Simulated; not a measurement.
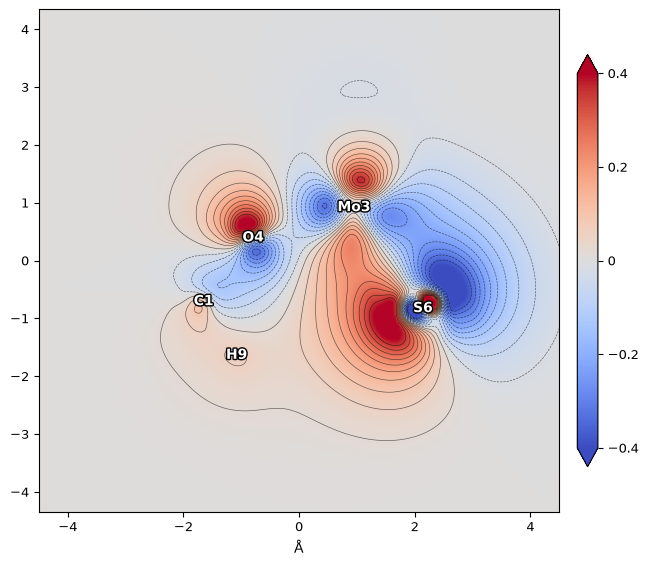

Figure 1: CH3ClMoO2S. The HOMO−1 on the plane of atoms O4, Mo3 and S6 (values in Å⁻³ᐟ²; the overall sign is arbitrary).

Geometry: PBE0-D4/def2-SVP; core potentials replace the inner electrons of Mo.

These are results of isolated molecule in a Gaussian basis; Kohn-Sham density functional theory, functional PBE0, not measurements.

Input file:

```
crystal:
  periodic: [false, false, false]
  atoms:
    - symbol: C
      position_ang: [-1.033081, 1.046767, 0.620047]
    - symbol: Cl
      position_ang: [3.099248, -0.824534, 0.081504]
    - symbol: Mo
      position_ang: [0.971802, -0.867784, -0.708114]
    - symbol: O
      position_ang: [0.035460, 0.601960, -0.169167]
    - symbol: O
      position_ang: [0.978823, -0.949589, -2.370216]
    - symbol: S
      position_ang: [-0.028131, -2.568131, 0.041267]
    - symbol: H
      position_ang: [-0.655067, 1.771075, 1.358309]
    - symbol: H
      position_ang: [-1.778925, 1.543733, -0.019324]
    - symbol: H
      position_ang: [-1.501528, 0.200302, 1.148592]
basis:
  gaussian: {orbitals: def2-SVPD}
hamiltonian: {xc: pbe0}
output: {forces: true, orbitals: {seedname: orbitals}}
```

Command:

```sh
dft run input.yaml --threads 2 --pin off --max-ram 5220MiB --events-out events.jsonl --progress --plain --runs-dir runs
```

### Describe this orbital and give its energy.

It lies mainly on S6 (about 55 %), Cl2 (about 20 %) and Mo3 (about 15 %); largely a combination of lone pairs on S6 and Cl2. Its energy is −8.65 eV.

Cost: the run behind this (9 atoms in its input) took 9.3 s of wall time on 2 threads of Arm Neoverse V2. The host was shared, so the time is rough. The program was a development build.
